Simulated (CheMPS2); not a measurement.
# DMRG/ANO-RCC-MB run of BH2ClO (SMILES OBCl)

What is the vertical singlet–triplet gap of BH2ClO at DMRG/ANO-RCC-MB? 

Program for the calculation: CheMPS2 1.8.12.

4 further runs of the same task are left out: 2 that didn't finish, 2 set aside as unsound or not needed.

### 1 Starting point

BH2ClO: 5 atoms, total charge 0, spin state singlet. As SMILES, `OBCl`. The coordinates come from a PBE0-D4/def2-TZVP relaxation. This is one conformer, not always the lowest.

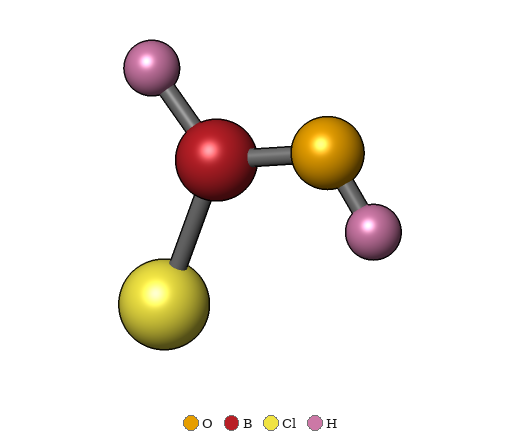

The structure, seen from a chosen angle (oxygen amber, boron red, chlorine yellow, hydrogen pink).

### 2 A single-point energy at DMRG/ANO-RCC-MB

Contents of prepare.py:

```python
from pyscf import ao2mo, cc, dft, gto, mcscf, mp, scf
from pyscf.tools import fcidump

mol = gto.M(atom="mol.xyz", basis="ano-rcc-mb", verbose=4)
print("nao                            = %d" % (mol.nao))
mf = scf.RHF(mol)
mf.conv_tol = 1e-10
mf.max_cycle = 200
mf.kernel()
if not mf.converged:
    mf = mf.newton().run(mf.mo_coeff, mf.mo_occ)
print("E(SCF)                         = %.10f" % (mf.e_tot))
# MP2, CCSD and CCSD(T) with the same frozen core
ref = mf
pt = mp.MP2(ref, frozen=7).run()
mycc = cc.CCSD(ref, frozen=7)
mycc.max_cycle = 150
mycc.kernel()
print("MP2 total energy               = %.10f" % (pt.e_tot))
if mycc.converged:
    print(f"E(CCSD)                        = {mycc.e_tot:.10f}")
    print("E(CCSD(T))                     = %.10f" % (mycc.e_tot + mycc.ccsd_t()))
    print(f"T1 diagnostic                  = {mycc.get_t1_diagnostic():.4f}")
# a few density functionals on the same geometry and basis
ks = dft.RKS(mol, xc="m06l").set(conv_tol=1e-9, verbose=3).run()
if ks.converged:
    print("E(M06-L)                       = %.8f" % (ks.e_tot))
ks = dft.RKS(mol, xc="pbe0").set(conv_tol=1e-9, verbose=3).run()
if ks.converged:
    print(f"E(PBE0)                        = {ks.e_tot:.8f}")
ks = dft.RKS(mol, xc="b3lyp").set(conv_tol=1e-9, verbose=3).run()
if ks.converged:
    print(f"E(B3LYP)                       = {ks.e_tot:.8f}")
ks = dft.RKS(mol, xc="bhandhlyp").set(conv_tol=1e-9, verbose=3).run()
if ks.converged:
    print("E(BHLYP)                       = %.8f" % (ks.e_tot))
# rotate to MP2 natural orbitals
occ_no, mo = mcscf.addons.make_natural_orbitals(mp.MP2(mf, frozen=7).run())
mf.mo_coeff = mo
# FCIDUMP for the DMRG program
cas = mcscf.CASCI(mf, 14, 18)
h1, ecore = cas.get_h1eff()
fcidump.from_integrals("FCIDUMP", h1, cas.get_h2eff(), 14, 18, nuc=ecore, ms=0)
```

Contents of chemps2.input:

```
FCIDUMP = FCIDUMP
GROUP = 0
MULTIPLICITY = 1
NELECTRONS = 18
IRREP = 0
EXCITATION = 0
SWEEP_STATES = 50, 100, 100
SWEEP_ENERGY_CONV = 1e-04, 1e-04, 1e-06
SWEEP_MAX_SWEEPS = 3, 4, 6
SWEEP_NOISE_PREFAC = 0.05, 0.005, 0.0
SWEEP_DVDSON_RTOL = 1e-04, 1e-04, 1e-05
NOCC = 0
NACT = 14
NVIR = 0
MOLCAS_FIEDLER = FALSE
PRINT_CORR = TRUE
TMP_FOLDER = .
```

Started as:

```bash
$ python prepare.py && chemps2 --file=chemps2.input
```

Output:

```text
$ python prepare.py

[INPUT] verbose = 4
[INPUT] num. atoms = 5
[INPUT] num. electrons = 32
[INPUT] charge = 0
[INPUT] spin (= nelec alpha-beta = 2S) = 0
[INPUT] symmetry False subgroup None
[INPUT] Mole.unit = angstrom
[INPUT] Symbol           X                Y                Z      unit          X                Y                Z       unit  Magmom
[INPUT]  1 O     -0.863300000000  -0.618600000000  -0.002900000000 AA   -1.631400563337  -1.168984580656  -0.005480205761 Bohr   0.0
[INPUT]  2 B      0.379000000000  -0.137200000000   0.137900000000 AA    0.716206201210  -0.259270424290   0.260593232578 Bohr   0.0
[INPUT]  3 Cl     0.788600000000   1.496000000000  -0.395300000000 AA    1.490238021832   2.827030282349  -0.747008737041 Bohr   0.0
[INPUT]  4 H     -1.477700000000   0.001200000000  -0.409700000000 AA   -2.792448294270   0.002267671349  -0.774220793234 Bohr   0.0
[INPUT]  5 H      1.223300000000  -0.815100000000   0.628600000000 AA    2.311701968180  -1.540315764133   1.187881841902 Bohr   0.0

nuclear repulsion = 84.7216701369455
number of shells = 8
number of NR pGTOs = 151
number of NR cGTOs = 21
basis = ano-rcc-mb
ecp = {}
CPU time:         0.53
nao                            = 21

******** <class 'pyscf.scf.hf.RHF'> ********
method = RHF
initial guess = minao
damping factor = 0
level_shift factor = 0
DIIS = <class 'pyscf.scf.diis.CDIIS'>
diis_start_cycle = 1
diis_space = 8
diis_damp = 0
SCF conv_tol = 1e-10
SCF conv_tol_grad = None
SCF max_cycles = 200
direct_scf = True
direct_scf_tol = 1e-13
chkfile to save SCF result = tmpveg1jg2i
[... 48 lines left out ...]
Init t2, MP2 energy = -559.832829350751  E_corr(MP2) -0.0848103146663336
[... 26 lines left out ...]
converged SCF energy = -561.003291286139
[... 32 lines left out ...]
converged SCF energy = -560.981931819808
[... 101 lines left out ...]
***     Minimum energy           = -559.828927753963
[... 8 lines left out ...]
***     Maximum discarded weight = 0.000295770553068205
[... 13 lines left out ...]
***     Minimum energy           = -559.851216814239
[... 7 lines left out ...]
***     Maximum discarded weight = 0.000350901134388436
[... 14 lines left out ...]
***     Maximum discarded weight = 1.0036970444336e-05
[... 13 lines left out ...]
***     Minimum energy           = -559.852936827813
[... 7 lines left out ...]
***     Maximum discarded weight = 8.84126446479032e-05
[... 13 lines left out ...]
***     Minimum energy           = -559.853205924701
[... 14 lines left out ...]
***     Minimum energy           = -559.853205970699
[... 7 lines left out ...]
***     Maximum discarded weight = 9.44768450505471e-05
[... 13 lines left out ...]
***     Minimum energy           = -559.853223241303
[... 8 lines left out ...]
***     Maximum discarded weight = 9.45874917646852e-05
[... 14 lines left out ...]
***     Maximum discarded weight during the last sweep     = 9.47863557447302e-05
[... 69 lines left out ...]
   Columns 9 to 14

    0.000008   -0.000091   -0.000456   -0.000149   -0.000422   -0.000030
    0.000079   -0.000489   -0.001292   -0.000427   -0.001518   -0.000331
    0.000785   -0.001228   -0.001686   -0.001796   -0.001488   -0.001308
[... 10 lines of this table left out ...]
   -0.002843    0.000817    0.000929    0.000607    0.000847    0.030106

--------------------------------------------------------
Singlet diradical correlation function = < d_i,up d_j,down > + < d_i,down d_j,up > - < d_i,up > * < d_j,down > - < d_i,down > * < d_j,up >
Hamiltonian index order is used!

   Columns 1 to 8

   -0.000000    0.000008    0.000007    0.000032    0.000016    0.000027    0.000021    0.000003
    0.000008   -0.000002    0.000027    0.000222    0.000143    0.000249    0.000248    0.000038
    0.000007    0.000027   -0.000004    0.000028    0.000264    0.000246    0.000179    0.000716
[... 10 lines of this table left out ...]
    0.000010    0.000261    0.000650    0.000141    0.000591    0.000812    0.000290    0.000347

   Columns 9 to 14

    0.000006    0.000039    0.000040    0.000023    0.000036    0.000010
    0.000087    0.000214    0.000599    0.000178    0.000808    0.000261
    0.000496    0.000437    0.000562    0.000370    0.001113    0.000650
[... 10 lines of this table left out ...]
    0.000525    0.000755    0.000803    0.000503    0.000857   -0.000007

--------------------------------------------------------
Two-orbital mutual information = 0.5 * ( s1(i) + s1(j) - s2(i,j) ) * ( 1 - delta(i,j) )
Hamiltonian index order is used!

   Columns 1 to 8

    0           0.000109    0.000034    0.000134    0.000192    0.000174    0.000169    0.000017
    0.000109    0           0.000082    0.000528    0.000389    0.000633    0.000570    0.000044
    0.000034    0.000082    0           0.000057    0.000524    0.000819    0.000310    0.001379
[... 10 lines of this table left out ...]
    0.000024    0.000573    0.001944    0.000270    0.009695    0.023757    0.000477    0.000537

   Columns 9 to 14

    0.000010    0.000114    0.000603    0.000119    0.000564    0.000024
    0.000168    0.000407    0.001797    0.000448    0.002791    0.000573
    0.001596    0.001319    0.002085    0.002494    0.002594    0.001944
[... 10 lines of this table left out ...]
    0.002139    0.001275    0.001861    0.001470    0.002295    0

--------------------------------------------------------
```

It took 31 s on 1 thread of Intel Xeon Platinum 8375C at 2.90GHz (Ice Lake), shared host; peak memory 0.21 GiB.

### 3 The triplet: the energy at DMRG/ANO-RCC-MB

Contents of prepare.py:

```python
from pyscf import ao2mo, cc, dft, gto, mcscf, mp, scf
from pyscf.tools import fcidump

geom = [
    ("O", (-0.863300, -0.618600, -0.002900)),
    ("B", (0.379000, -0.137200, 0.137900)),
    ("Cl", (0.788600, 1.496000, -0.395300)),
    ("H", (-1.477700, 0.001200, -0.409700)),
    ("H", (1.223300, -0.815100, 0.628600)),
]
mol = gto.M(
    atom=geom,
    basis="ano-rcc-mb",
    charge=0,
    spin=2,
    verbose=3,
)
print("basis functions               : %d" % (mol.nao))
mf = scf.ROHF(mol)
mf.conv_tol = 1e-10
mf.max_cycle = 200
mf.kernel()
if not mf.converged:
    mf = mf.newton().run(mf.mo_coeff, mf.mo_occ)
print("SCF energy                    : %.10f" % (mf.e_tot))
ref = scf.UHF(mol).run(mf.make_rdm1(), conv_tol=1e-10)
pt = mp.MP2(ref, frozen=7).run()
mycc = cc.CCSD(ref, frozen=7)
mycc.max_cycle = 150
mycc.kernel()
print("MP2 total energy              : %.10f" % (pt.e_tot))
if mycc.converged:
    print("CCSD total energy             : %.10f" % (mycc.e_tot))
    print(f"E(CCSD(T))                    : {mycc.e_tot + mycc.ccsd_t():.10f}")
ks = dft.UKS(mol, xc="m06l").set(conv_tol=1e-9, verbose=3).run(mf.make_rdm1())
if ks.converged:
    print(f"E(M06-L)                      : {ks.e_tot:.8f}")
ks = dft.UKS(mol, xc="pbe0").set(conv_tol=1e-9, verbose=3).run(mf.make_rdm1())
if ks.converged:
    print(f"E(PBE0)                       : {ks.e_tot:.8f}")
ks = dft.UKS(mol, xc="b3lyp").set(conv_tol=1e-9, verbose=3).run(mf.make_rdm1())
if ks.converged:
    print(f"E(B3LYP)                      : {ks.e_tot:.8f}")
ks = dft.UKS(mol, xc="bhandhlyp").set(conv_tol=1e-9, verbose=3).run(mf.make_rdm1())
if ks.converged:
    print(f"E(BHLYP)                      : {ks.e_tot:.8f}")
occ_no, mo = mcscf.addons.make_natural_orbitals(mp.MP2(mf.to_uhf(), frozen=7).run())
mf.mo_coeff = mo
cas = mcscf.CASCI(mf, 14, 18)
h1, ecore = cas.get_h1eff()
fcidump.from_integrals("FCIDUMP", h1, cas.get_h2eff(), 14, 18, nuc=ecore, ms=2)
ci = mcscf.CASCI(mf, 14, (10, 8))
ci.fix_spin_(ss=2)
ci.fcisolver.conv_tol = 1e-10
ci.fcisolver.max_cycle = 200
ci.kernel()
print(f"E(FCI)                        : {ci.e_tot:.10f}")
```

Contents of chemps2.input:

```
FCIDUMP = FCIDUMP
GROUP = 0
MULTIPLICITY = 3
NELECTRONS = 18
IRREP = 0
EXCITATION = 0
SWEEP_STATES = 25, 50, 100, 200, 200
SWEEP_ENERGY_CONV = 1e-04, 1e-04, 1e-04, 1e-04, 1e-06
SWEEP_MAX_SWEEPS = 4, 2, 3, 2, 6
SWEEP_NOISE_PREFAC = 0.5, 0.05, 0.05, 0.005, 0.0
SWEEP_DVDSON_RTOL = 3e-05, 3e-05, 3e-05, 3e-05, 3e-06
NOCC = 0
NACT = 14
NVIR = 0
MOLCAS_FIEDLER = FALSE
PRINT_CORR = TRUE
TMP_FOLDER = .
```

Started as:

```bash
$ python prepare.py && chemps2 --file=chemps2.input
```

Output:

```text
$ python prepare.py
basis functions               : 21
converged SCF energy = -559.486114534348
SCF energy                    : -559.4861145343
converged SCF energy = -559.487447817295  <S^2> = 2.0037946  2S+1 = 3.0025287
E(UMP2) = -559.554275120286  E_corr = -0.0668273029912969
E(SCS-UMP2) = -559.557181729177  E_corr = -0.0697339118818656
E(UCCSD) = -559.5762754083007  E_corr = -0.08882759100594032
MP2 total energy              : -559.5542751203
CCSD total energy             : -559.5762754083
UCCSD(T) correction = -0.0017466521934236
E(CCSD(T))                    : -559.5780220605

WARN: HOMO -0.0673428508442485 >= LUMO -0.286933769679796

WARN: HOMO -0.122741313564864 >= LUMO -0.219303292362068

WARN: HOMO -0.0986345025614617 >= LUMO -0.318269707494221

WARN: HOMO -0.111868647374685 >= LUMO -0.32350369379073

WARN: HOMO -0.102167769613868 >= LUMO -0.339018659220925

WARN: HOMO -0.102357020312503 >= LUMO -0.339830572638683

WARN: HOMO -0.100332326333347 >= LUMO -0.333839002745325

WARN: HOMO -0.100267303021315 >= LUMO -0.33379605294697

WARN: HOMO -0.100539002712327 >= LUMO -0.33299039854795

WARN: HOMO -0.100363474743095 >= LUMO -0.335827258992568

WARN: HOMO -0.0991264113941004 >= LUMO -0.335540940002652

WARN: HOMO -0.0997124770761814 >= LUMO -0.335328444482008

WARN: HOMO -0.0971646987495677 >= LUMO -0.339939575722426

WARN: HOMO -0.0915312996031706 >= LUMO -0.3289923182043

WARN: HOMO -0.0899185506300793 >= LUMO -0.325882082595197

WARN: HOMO -0.0877346177033901 >= LUMO -0.324783250587585

WARN: HOMO -0.0875732930317456 >= LUMO -0.324315246183918

WARN: HOMO -0.0910973134903884 >= LUMO -0.328120119424867

WARN: HOMO -0.0911860033487559 >= LUMO -0.329484707173008

WARN: HOMO -0.110720847198388 >= LUMO -0.335510644487567

WARN: HOMO -0.103288869615786 >= LUMO -0.331399831350819

WARN: HOMO -0.0951101165202895 >= LUMO -0.337179647500454

WARN: HOMO -0.0990335454727165 >= LUMO -0.333591526559278

[... 2 lines left out ...]
WARN: HOMO -0.102348774227832 >= LUMO -0.33697095987614
[... 17 lines left out ...]
WARN: HOMO -0.102043122246779 >= LUMO -0.339317152625248
[... 17 lines left out ...]
WARN: HOMO -0.102394042228714 >= LUMO -0.340042566899298
[... 18 lines left out ...]
WARN: HOMO -0.117982626291129 >= LUMO -0.338415582256175
[... 17 lines left out ...]
WARN: HOMO -0.130696909550186 >= LUMO -0.323745902447823
[... 17 lines left out ...]
WARN: HOMO -0.129893003175719 >= LUMO -0.325436342686318
[... 18 lines left out ...]
WARN: HOMO -0.134305319086965 >= LUMO -0.332448031710973
[... 17 lines left out ...]
WARN: HOMO -0.126719771127066 >= LUMO -0.32524675993251
[... 17 lines left out ...]
WARN: HOMO -0.13117622247988 >= LUMO -0.323417800881878
[... 18 lines left out ...]
WARN: HOMO -0.167116722390689 >= LUMO -0.290520855102037
[... 17 lines left out ...]
WARN: HOMO -0.17494007558588 >= LUMO -0.286886407751496
[... 111 lines left out ...]
***     Maximum discarded weight = 0.00047283979637853
[... 35 lines left out ...]
***     Minimum energy           = -559.567277760509
[... 36 lines left out ...]
***     Minimum energy           = -559.574442501447
[... 36 lines left out ...]
***     Minimum energy           = -559.579039967712
[... 36 lines left out ...]
***     Minimum energy           = -559.580387883591
[... 36 lines left out ...]
***     Minimum energy           = -559.580694596639
[... 30 lines left out ...]
***     Maximum discarded weight = 6.08491411245672e-05
[... 37 lines left out ...]
***     Maximum discarded weight during the last sweep     = 6.076424447245e-05
[... 69 lines left out ...]
   Columns 9 to 14

    0.000043    0.000004   -0.000049   -0.000732   -0.000256   -0.000150
   -0.006847   -0.003764    0.002724    0.010014    0.003978    0.002800
   -0.000049    0.000024   -0.002536   -0.001266   -0.001560   -0.001724
[... 10 lines of this table left out ...]
    0.000116   -0.004130    0.000901    0.001776    0.001740    0.028654

--------------------------------------------------------
Singlet diradical correlation function = < d_i,up d_j,down > + < d_i,down d_j,up > - < d_i,up > * < d_j,down > - < d_i,down > * < d_j,up >
Hamiltonian index order is used!

   Columns 1 to 8

   -0.000000   -0.000073    0.000004    0.000015    0.000112    0.000036    0.000010    0.000006
   -0.000073   -0.132045   -0.000104   -0.003005   -0.123189   -0.001071   -0.002890   -0.001717
    0.000004   -0.000104   -0.000008    0.000027    0.000345    0.000202    0.000341    0.000558
[... 10 lines of this table left out ...]
    0.000053   -0.001265    0.001222    0.001528    0.000745    0.003301    0.000726    0.001406

   Columns 9 to 14

    0.000028    0.000007    0.000032    0.000297    0.000054    0.000053
   -0.085251   -0.001880   -0.001834   -0.006174   -0.002253   -0.001265
   -0.000285    0.000026    0.000466    0.000628    0.000985    0.001222
[... 10 lines of this table left out ...]
   -0.000655    0.000993    0.000646    0.001681    0.001817   -0.000079

--------------------------------------------------------
Two-orbital mutual information = 0.5 * ( s1(i) + s1(j) - s2(i,j) ) * ( 1 - delta(i,j) )
Hamiltonian index order is used!

   Columns 1 to 8

    0           0.000137    0.000077    0.000661    0.000050    0.000114    0.000341    0.000040
    0.000137    0           0.000036    0.002651    0.578745    0.000336    0.001865    0.000690
    0.000077    0.000036    0           0.000458    0.000164    0.000399    0.000600    0.001392
[... 10 lines of this table left out ...]
    0.000203    0.000488    0.003386    0.005356    0.000726    0.029760    0.000919    0.003606

   Columns 9 to 14

    0.000182    0.000059    0.000096    0.001262    0.000263    0.000203
    0.081515    0.001401    0.000770    0.003722    0.001063    0.000488
    0.000844    0.000216    0.003330    0.002045    0.002534    0.003386
[... 10 lines of this table left out ...]
    0.000306    0.004883    0.001082    0.002993    0.005678    0

--------------------------------------------------------
```

Run time: 4.2 min. Hardware: 1 thread of Intel Xeon Platinum 8375C at 2.90GHz (Ice Lake), shared host; peak memory 0.78 GiB.

### 4 Outcome

At DMRG/ANO-RCC-MB, 7 core orbitals frozen:

```
                                              quantity          value
                  run 1, DMRG/ANO-RCC-MB: total energy  -559.85322 Eh
run 1, DMRG/ANO-RCC-MB: T1 diagnostic of the CCSD step          0.016
                                 triplet: total energy  -559.58071 Eh
      vertical energy of the triplet above the singlet       7.416 eV
```

At this shape the triplet lies 7.42 eV (171 kcal/mol) above the singlet. In a minimal basis such a difference can be off by several eV, whatever the method. The basis (run 1, DMRG/ANO-RCC-MB) was made for a relativistic Hamiltonian, but the run is non-relativistic. The basis (triplet) was made for a relativistic Hamiltonian, but the run is non-relativistic.
